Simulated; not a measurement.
C₂Cl₂O₂ (charge +1): geometry relaxation

C₂Cl₂O₂ (oxalyl chloride), charge +1, multiplicity 2, computed with HF/STO-3G, UHF.

The geometry was optimised with HF/STO-3G. Figures and captions count atoms from 1; the log counts them from 0 in places.

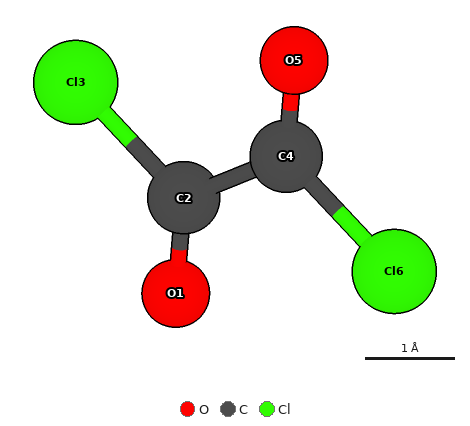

The input geometry (ball-and-stick view, seen at a tilt; atoms are numbered from 1 in the order of the input). Bond lengths as drawn: C–C 1.56 Å, C–Cl 1.81 Å and C–O 1.20 Å.

## Key numbers

| quantity | value |
| --- | --- |
| outcome | converged |
| total energy | −1131.318230 hartree |
| basis functions | 38 |
| largest force | 0.003 eV/Å |
| ⟨S²⟩ | 1.529 |
| SCF solution under orbital rotations | stable |
| hardware | 1 thread of Arm Neoverse V1, 24 GiB of memory available, shared host |
| wall time | 38 s |
| peak memory | 0.12 GiB |

⟨S²⟩ is 1.53 against 0.75 for a pure state: the solution is spin-contaminated.

## The input
```yaml
crystal:
  periodic: [false, false, false]
  atoms:
    - {symbol: O, position_ang: [-0.686348, 0.060390, -1.633347]}
    - {symbol: C, position_ang: [-0.370247, -0.391638, -0.565841]}
    - {symbol: Cl, position_ang: [-0.707022, -2.097307, -0.077261]}
    - {symbol: C, position_ang: [0.370404, 0.391589, 0.565773]}
    - {symbol: O, position_ang: [0.687263, -0.060682, 1.632950]}
    - {symbol: Cl, position_ang: [0.705959, 2.097648, 0.077716]}
basis:
  gaussian: {orbitals: STO-3G}
relax: {}
total_charge: 1
hamiltonian: {xc: hf}
magnetization: {spin_polarized: true, initial_magnetization: 1}
```

Command:
```bash
dft run run.yaml --threads 1 --pin off --max-ram 3480MiB --events-out events.jsonl --progress --plain --runs-dir runs
```

## The program's output
```
The last accepted step is kept in runs//last_step.txt (removed where the run ends without a failure and the disk answers)
Functional definition: HF
  name "HF"
  exchange = exact_x
  correlation = 0
533 factors; integrals over basis functions are off by at most 9.2e-6 eV
mean field evaluation 1: about -30772.2332 eV, gradient 4.1e1 eV
mean field evaluation 2: about -30772.3365 eV, gradient 4.1e1 eV
mean field evaluation 4: about -30782.9102 eV, gradient 2.8e0 eV
mean field evaluation 8: about -30783.1463 eV, gradient 7.7e-1 eV
mean field evaluation 16: about -30783.8503 eV, gradient 1.8e-1 eV
mean field evaluation 32: about -30783.3737 eV, gradient 7.8e-1 eV
mean field evaluation 64: about -30783.2932 eV, gradient 2.6e0 eV
mean field evaluation 96: about -30781.7105 eV, gradient 4.2e0 eV
mean field evaluation 128: about -30783.2073 eV, gradient 7.1e-1 eV
mean field -30783.84975222 eV, -1131.2856123513 hartree, gradient 4.0e-5 eV, S^2 1.106615; 5 other end points of the search recorded, 0 dependent functions left out
the calculation of the forces begins
reference -30783.84975222 eV, -1131.2856123513 hartree; 31, 30 occupied and 7, 8 virtual orbitals, 533 factors
WARN: the results are in doubt because the forces break the atoms' symmetry
relax step   1: F+E_penalty+E_count = -30783.84975222 eV  Δ(F+E_penalty+E_count) = +0.000e0 eV  max|allowed force component| = 6.117e0 eV/Å  Δτ_max = 0.0000 Å  (302 SCF iters, accepted)
these checks for a lower state are left out or cut short: starts, cluster_reference, orbital_swaps, neighbouring_geometries, increment
533 factors; integrals over basis functions are off by at most 1.2e-5 eV
mean field -30784.35100673 eV, -1131.3040331147 hartree, gradient 2.1e-5 eV, S^2 1.206044; 0 other end points of the search recorded, 0 dependent functions left out
[... from here on the field's lines of each further geometry are left out, up to the last ...]
relax step   2: F+E_penalty+E_count = -30784.35100673 eV  Δ(F+E_penalty+E_count) = -5.013e-1 eV  max|allowed force component| = 2.692e0 eV/Å  Δτ_max = 0.0565 Å  (49 SCF iters, accepted)
relax step   3: F+E_penalty+E_count = -30784.49385789 eV  Δ(F+E_penalty+E_count) = -1.429e-1 eV  max|allowed force component| = 5.903e-1 eV/Å  Δτ_max = 0.0542 Å  (49 SCF iters, accepted)
relax step   4: F+E_penalty+E_count = -30784.50752847 eV  Δ(F+E_penalty+E_count) = -1.367e-2 eV  max|allowed force component| = 4.692e-1 eV/Å  Δτ_max = 0.0161 Å  (50 SCF iters, accepted)
relax step   5: F+E_penalty+E_count = -30784.51352682 eV  Δ(F+E_penalty+E_count) = -5.998e-3 eV  max|allowed force component| = 1.238e-1 eV/Å  Δτ_max = 0.0157 Å  (50 SCF iters, accepted)
relax step   6: F+E_penalty+E_count = -30784.51368166 eV  Δ(F+E_penalty+E_count) = -1.548e-4 eV  max|allowed force component| = 9.088e-2 eV/Å  Δτ_max = 0.0068 Å  (52 SCF iters, accepted)
relax step   7: F+E_penalty+E_count = -30784.51149550 eV  Δ(F+E_penalty+E_count) = +2.186e-3 eV  max|allowed force component| = 2.327e-1 eV/Å  Δτ_max = 0.0246 Å  (51 SCF iters, rejected (line search))
relax step   8: F+E_penalty+E_count = -30784.51382186 eV  Δ(F+E_penalty+E_count) = -1.402e-4 eV  max|allowed force component| = 6.419e-2 eV/Å  Δτ_max = 0.0123 Å  (53 SCF iters, accepted)
relax step   9: F+E_penalty+E_count = -30784.51268072 eV  Δ(F+E_penalty+E_count) = +1.141e-3 eV  max|allowed force component| = 1.480e-1 eV/Å  Δτ_max = 0.0230 Å  (48 SCF iters, rejected (line search))
relax step  10: F+E_penalty+E_count = -30784.51420582 eV  Δ(F+E_penalty+E_count) = -3.840e-4 eV  max|allowed force component| = 9.668e-3 eV/Å  Δτ_max = 0.0087 Å  (49 SCF iters, accepted)
relax step  11: F+E_penalty+E_count = -30784.71997058 eV  Δ(F+E_penalty+E_count) = -2.058e-1 eV  max|allowed force component| = 8.369e-1 eV/Å  Δτ_max = 0.0000 Å  (499 SCF iters, accepted)
relax step  12: F+E_penalty+E_count = -30784.73065972 eV  Δ(F+E_penalty+E_count) = -1.069e-2 eV  max|allowed force component| = 5.606e-1 eV/Å  Δτ_max = 0.0128 Å  (90 SCF iters, accepted)
relax step  13: F+E_penalty+E_count = -30784.73670712 eV  Δ(F+E_penalty+E_count) = -6.047e-3 eV  max|allowed force component| = 7.601e-2 eV/Å  Δτ_max = 0.0142 Å  (91 SCF iters, accepted)
relax step  14: F+E_penalty+E_count = -30784.73686909 eV  Δ(F+E_penalty+E_count) = -1.620e-4 eV  max|allowed force component| = 1.187e-1 eV/Å  Δτ_max = 0.0059 Å  (89 SCF iters, accepted)
relax step  15: F+E_penalty+E_count = -30784.73547593 eV  Δ(F+E_penalty+E_count) = +1.393e-3 eV  max|allowed force component| = 1.620e-1 eV/Å  Δτ_max = 0.0135 Å  (98 SCF iters, rejected (line search))
relax step  16: F+E_penalty+E_count = -30784.73723086 eV  Δ(F+E_penalty+E_count) = -3.618e-4 eV  max|allowed force component| = 6.426e-2 eV/Å  Δτ_max = 0.0067 Å  (96 SCF iters, accepted)
relax step  17: F+E_penalty+E_count = -30784.73731397 eV  Δ(F+E_penalty+E_count) = -8.311e-5 eV  max|allowed force component| = 1.024e-2 eV/Å  Δτ_max = 0.0034 Å  (79 SCF iters, accepted)
the calculation of the forces begins
reference -30784.73731792 eV, -1131.3182297892 hartree; 31, 30 occupied and 7, 8 virtual orbitals, 533 factors
relax step  18: F+E_penalty+E_count = -30784.73731792 eV  Δ(F+E_penalty+E_count) = -3.955e-6 eV  max|allowed force component| = 2.769e-3 eV/Å  Δτ_max = 0.0005 Å  (81 SCF iters, accepted)
533 factors; integrals over basis functions are off by at most 1.4e-5 eV
mean field evaluation 544: about -30784.7373 eV, gradient 2.5e-4 eV
mean field evaluation 576: about -30783.9148 eV, gradient 1.0e-2 eV
mean field evaluation 608: about -30784.6744 eV, gradient 5.2e-1 eV
mean field evaluation 640: about -30783.1359 eV, gradient 6.1e-1 eV
mean field evaluation 672: about -30772.2219 eV, gradient 2.8e1 eV
mean field evaluation 704: about -30777.9656 eV, gradient 3.1e0 eV
mean field evaluation 736: about -30777.2840 eV, gradient 1.3e0 eV
mean field evaluation 768: about -30776.4337 eV, gradient 4.6e0 eV
mean field evaluation 800: about -30781.8332 eV, gradient 6.6e-2 eV
```

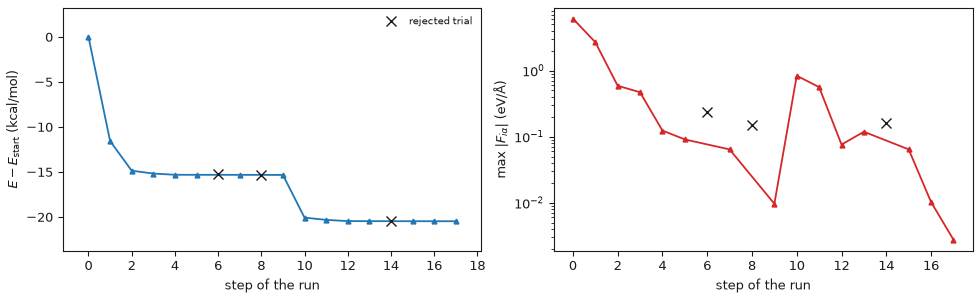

Progress of the relaxation, step by step (the first geometry is step 0 here and step 1 in the log).

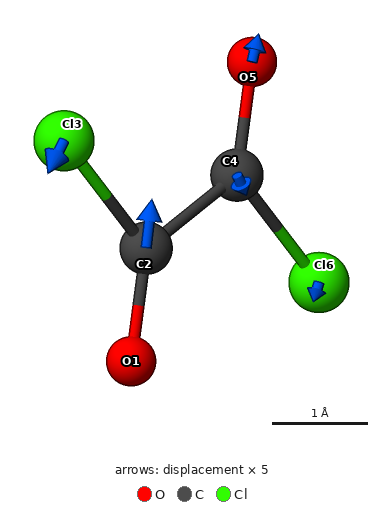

The starting structure with the displacements as blue arrows, magnified 5 times (ball-and-stick view, seen at a tilt). The two geometries are laid on each other by the best rigid fit. C2 moves most after the best rigid fit: 0.11 Å. By element the largest moves are C 0.11 Å, Cl 0.08 Å, O 0.06 Å. Among the contacts that change: O1–C2 1.202 → 1.315 Å, C4–O5 1.202 → 1.305 Å, C2–Cl3 1.806 → 1.746 Å, C2–C4 1.563 → 1.519 Å. Among the angles that change: Cl3–C2–C4 111.5° → 122.6°, C2–C4–O5 125.4° → 118.7°, O1–C2–C4 125.4° → 119.8°. Over 17 geometry steps the energy falls by 20.5 kcal/mol. Largest force component: 6.1 eV/Å at the start, 0.0028 eV/Å at the end. The line search rejected the trial steps at points 6, 8, 14 (counted from 0) and went back. (Atoms are counted from 1 in the order of the input.)

```
mean field -30784.73731792 eV, -1131.3182297892 hartree, gradient 1.4e-5 eV, S^2 1.528868; 8 other end points of the search recorded, 0 dependent functions left out
the calculation of the forces begins
reference -30784.73731792 eV, -1131.3182297892 hartree; 31, 30 occupied and 7, 8 virtual orbitals, 533 factors
Total energy: -30784.73731792 eV, -1131.3182297892 hartree
Atom 0 at    -0.688266     0.065664    -1.639591 Å, force     0.000989    -0.001169     0.002769 eV/Å
Atom 1 at    -0.343295    -0.433147    -0.472434 Å, force    -0.000504     0.002066    -0.002489 eV/Å
Atom 2 at    -0.741883    -2.103334    -0.155387 Å, force    -0.000451    -0.001522     0.000126 eV/Å
Atom 3 at     0.375434     0.442196     0.539924 Å, force    -0.000751    -0.001606     0.000244 eV/Å
Atom 4 at     0.707086    -0.075380     1.691279 Å, force     0.000111     0.000262    -0.000499 eV/Å
Atom 5 at     0.690933     2.104001     0.036199 Å, force     0.000606     0.001969    -0.000152 eV/Å
Dipole moment:    -0.313173    -0.347823    -0.465920 e Å
```

## Trajectory as extended XYZ (Å, eV, eV/Å), 18 frames, from step=1 to step=18
```
6
Properties=species:S:1:pos:R:3:forces:R:3 step=1 energy=-30783.84975
O    -0.6863    0.0604   -1.6333   -1.7977   2.3338  -5.8944
C    -0.3702   -0.3916   -0.5658    1.3003  -4.1837   6.1174
Cl   -0.7070   -2.0973   -0.0773   -0.1102   0.4503  -0.5897
C     0.3704    0.3916    0.5658    0.2904   4.2419  -2.4716
O     0.6873   -0.0607    1.6329    0.5366  -2.1788   2.8540
Cl    0.7060    2.0976    0.0777   -0.2194  -0.6635  -0.0157
6
Properties=species:S:1:pos:R:3:forces:R:3 step=2 energy=-30784.35101
O    -0.7010    0.0501   -1.6594   -0.5670   0.7068  -1.8375
C    -0.3651   -0.4188   -0.5338    0.5227  -1.9938   2.6920
Cl   -0.7338   -2.1242   -0.1192    0.1225   1.0268  -0.4805
C     0.3904    0.4360    0.5790   -0.1802   1.8328  -1.7746
O     0.7002   -0.0641    1.6654    0.2481  -1.0292   1.3357
Cl    0.7092    2.1210    0.0679   -0.1460  -0.5434   0.0648
6
Properties=species:S:1:pos:R:3:forces:R:3 step=3 energy=-30784.49386
O    -0.7033    0.0360   -1.6538   -0.0193   0.1502  -0.1531
C    -0.3548   -0.4447   -0.4899    0.3406   0.5903   0.3423
Cl   -0.7446   -2.0976   -0.1652   -0.0362  -0.2982   0.1397
C     0.3998    0.4678    0.5778   -0.4318  -0.5840  -0.5640
O     0.7043   -0.0776    1.6855    0.1185   0.0179   0.2612
Cl    0.6986    2.1162    0.0457    0.0283   0.1238  -0.0261
6
Properties=species:S:1:pos:R:3:forces:R:3 step=4 energy=-30784.50753
O    -0.6989    0.0515   -1.6545    0.0173   0.0207   0.0156
C    -0.3516   -0.4387   -0.4899    0.1468   0.1673   0.2390
Cl   -0.7426   -2.0993   -0.1575    0.0079   0.0080   0.0049
C     0.3951    0.4564    0.5742   -0.2697  -0.2154  -0.4692
O     0.7062   -0.0783    1.6906    0.0704  -0.0066   0.1669
Cl    0.6918    2.1085    0.0371    0.0273   0.0259   0.0428
6
Properties=species:S:1:pos:R:3:forces:R:3 step=5 energy=-30784.51353
O    -0.6939    0.0596   -1.6512   -0.0044  -0.0394   0.0743
C    -0.3535   -0.4344   -0.4824    0.0226  -0.0427  -0.0602
Cl   -0.7366   -2.0989   -0.1540   -0.0020   0.0769  -0.0182
C     0.3862    0.4490    0.5636   -0.0589   0.0369  -0.1238
O     0.7055   -0.0789    1.6896    0.0364   0.0011   0.0858
Cl    0.6923    2.1036    0.0343    0.0063  -0.0327   0.0422
6
Properties=species:S:1:pos:R:3:forces:R:3 step=6 energy=-30784.51368
O    -0.6995    0.0613   -1.6496   -0.0162  -0.0372   0.0391
C    -0.3548   -0.4348   -0.4837    0.0459  -0.0388  -0.0069
Cl   -0.7305   -2.1009   -0.1545   -0.0069   0.0797  -0.0280
C     0.3851    0.4490    0.5622   -0.0509   0.0188  -0.0909
O     0.7008   -0.0766    1.6909    0.0262  -0.0115   0.0676
Cl    0.6989    2.1019    0.0346    0.0020  -0.0110   0.0191
6
Properties=species:S:1:pos:R:3:forces:R:3 step=7 energy=-30784.51149 accepted=F
O    -0.7009    0.0607   -1.6482    0.0791  -0.0498  -0.0062
C    -0.3323   -0.4412   -0.4913   -0.2327   0.0341   0.0297
Cl   -0.7460   -2.0938   -0.1492    0.0593  -0.0002  -0.0362
C     0.3886    0.4458    0.5571    0.0958   0.0297   0.0130
O     0.7038   -0.0764    1.6915   -0.0014   0.0038  -0.0092
Cl    0.6868    2.1048    0.0402   -0.0001  -0.0176   0.0089
6
Properties=species:S:1:pos:R:3:forces:R:3 step=8 energy=-30784.51382
O    -0.7012    0.0523   -1.6522   -0.0058   0.0287  -0.0430
C    -0.3501   -0.4366   -0.4864    0.0037  -0.0254   0.0442
Cl   -0.7368   -2.0987   -0.1536    0.0133   0.0349   0.0015
C     0.3851    0.4497    0.5569    0.0329   0.0108   0.0642
O     0.7040   -0.0745    1.6899   -0.0187  -0.0065  -0.0411
Cl    0.6991    2.1078    0.0454   -0.0253  -0.0426  -0.0258
6
Properties=species:S:1:pos:R:3:forces:R:3 step=9 energy=-30784.51268 accepted=F
O    -0.6894    0.0531   -1.6502    0.0402   0.0393   0.0653
C    -0.3459   -0.4352   -0.4790   -0.0590   0.0254  -0.1480
Cl   -0.7489   -2.0916   -0.1622   -0.0008  -0.1077   0.0737
C     0.3890    0.4482    0.5660   -0.0259   0.0173  -0.0818
O     0.7141   -0.0776    1.6935    0.0200   0.0261   0.0337
Cl    0.6811    2.1030    0.0319    0.0255  -0.0004   0.0571
6
Properties=species:S:1:pos:R:3:forces:R:3 step=10 energy=-30784.51421
O    -0.6991    0.0566   -1.6506    0.0035   0.0023   0.0052
C    -0.3498   -0.4359   -0.4846   -0.0039  -0.0097  -0.0055
Cl   -0.7365   -2.0973   -0.1549    0.0019   0.0069   0.0017
C     0.3861    0.4485    0.5599   -0.0023   0.0063  -0.0026
O     0.7042   -0.0757    1.6914    0.0015  -0.0027   0.0008
Cl    0.6951    2.1037    0.0388   -0.0008  -0.0031   0.0004
6
Properties=species:S:1:pos:R:3:forces:R:3 step=11 energy=-30784.71997
O    -0.6991    0.0566   -1.6506    0.0585   0.0333   0.1082
C    -0.3498   -0.4359   -0.4846    0.2950   0.4443   0.3494
Cl   -0.7365   -2.0973   -0.1549   -0.0708  -0.2559   0.0279
C     0.3861    0.4485    0.5599   -0.4196  -0.1695  -0.8369
O     0.7042   -0.0757    1.6914    0.0992  -0.1558   0.3414
Cl    0.6951    2.1037    0.0388    0.0377   0.1037   0.0099
6
Properties=species:S:1:pos:R:3:forces:R:3 step=12 energy=-30784.73066
O    -0.6924    0.0625   -1.6414   -0.0053   0.0320  -0.0431
C    -0.3466   -0.4360   -0.4782    0.1800   0.2468   0.2521
Cl   -0.7391   -2.1024   -0.1549   -0.0283  -0.1069   0.0113
C     0.3813    0.4476    0.5517   -0.2681  -0.1059  -0.5606
O     0.7029   -0.0775    1.6872    0.1065  -0.0910   0.3182
Cl    0.6938    2.1059    0.0357    0.0151   0.0250   0.0222
6
Properties=species:S:1:pos:R:3:forces:R:3 step=13 energy=-30784.73671
O    -0.6851    0.0703   -1.6387   -0.0048  -0.0582   0.0734
C    -0.3454   -0.4328   -0.4703    0.0299   0.0043  -0.0760
Cl   -0.7420   -2.1051   -0.1545   -0.0026   0.0591  -0.0175
C     0.3793    0.4414    0.5391   -0.0533  -0.0396   0.0430
O     0.7058   -0.0781    1.6926    0.0133   0.0588  -0.0531
Cl    0.6875    2.1042    0.0318    0.0175  -0.0243   0.0302
6
Properties=species:S:1:pos:R:3:forces:R:3 step=14 energy=-30784.73687
O    -0.6870    0.0647   -1.6380    0.0065   0.0041   0.0503
C    -0.3440   -0.4319   -0.4681   -0.0051  -0.0335  -0.1187
Cl   -0.7437   -2.1041   -0.1601    0.0047   0.0185   0.0277
C     0.3794    0.4423    0.5397   -0.0458  -0.0324   0.0431
O     0.7068   -0.0749    1.6931    0.0197   0.0239  -0.0089
Cl    0.6886    2.1038    0.0334    0.0199   0.0194   0.0065
6
Properties=species:S:1:pos:R:3:forces:R:3 step=15 energy=-30784.73548 accepted=F
O    -0.6905    0.0678   -1.6373    0.0412  -0.0187  -0.0289
C    -0.3341   -0.4358   -0.4757   -0.1620   0.0209   0.0601
Cl   -0.7438   -2.1034   -0.1551    0.0410   0.0082  -0.0197
C     0.3665    0.4446    0.5429    0.1505  -0.0469   0.0053
O     0.7095   -0.0763    1.6914   -0.0472   0.0365  -0.0345
Cl    0.6925    2.1031    0.0339   -0.0234   0.0000   0.0177
6
Properties=species:S:1:pos:R:3:forces:R:3 step=16 energy=-30784.73723
O    -0.6890    0.0641   -1.6402    0.0061  -0.0097   0.0236
C    -0.3438   -0.4341   -0.4722    0.0077   0.0643  -0.0385
Cl   -0.7417   -2.1035   -0.1552   -0.0041  -0.0230   0.0099
C     0.3754    0.4431    0.5387   -0.0024  -0.0306   0.0249
O     0.7066   -0.0752    1.6903   -0.0002   0.0046  -0.0063
Cl    0.6925    2.1056    0.0386   -0.0071  -0.0056  -0.0136
6
Properties=species:S:1:pos:R:3:forces:R:3 step=17 energy=-30784.73731
O    -0.6882    0.0658   -1.6394   -0.0038   0.0034  -0.0102
C    -0.3434   -0.4331   -0.4724    0.0047   0.0014   0.0056
Cl   -0.7416   -2.1031   -0.1552   -0.0033  -0.0095   0.0008
C     0.3753    0.4421    0.5398    0.0007  -0.0018   0.0054
O     0.7069   -0.0756    1.6912    0.0003   0.0015  -0.0013
Cl    0.6909    2.1038    0.0361    0.0015   0.0050  -0.0003
6
Properties=species:S:1:pos:R:3:forces:R:3 step=18 energy=-30784.73732
O    -0.6883    0.0657   -1.6396    0.0010  -0.0012   0.0028
C    -0.3433   -0.4331   -0.4724   -0.0005   0.0021  -0.0025
Cl   -0.7419   -2.1033   -0.1554   -0.0004  -0.0015   0.0001
C     0.3754    0.4422    0.5399   -0.0008  -0.0016   0.0002
O     0.7071   -0.0754    1.6913    0.0001   0.0003  -0.0005
Cl    0.6909    2.1040    0.0362    0.0006   0.0020  -0.0002
```

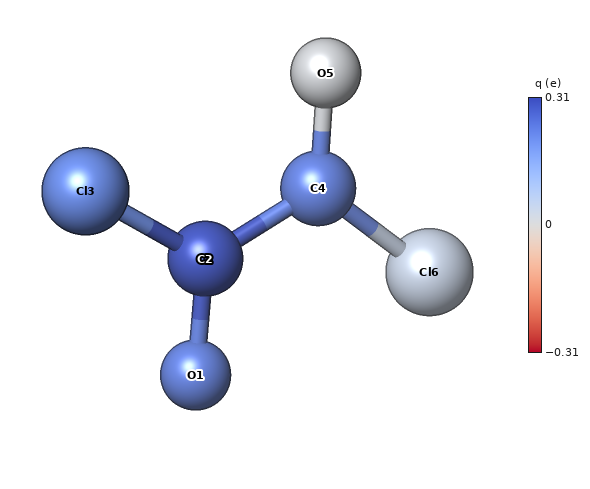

Mulliken charges, as the colour of each atom (ball-and-stick view, seen at a tilt; atoms are numbered from 1 in the order of the input). By element: O +0.01 to +0.23, C +0.23 to +0.29 and Cl +0.04 to +0.20 e.
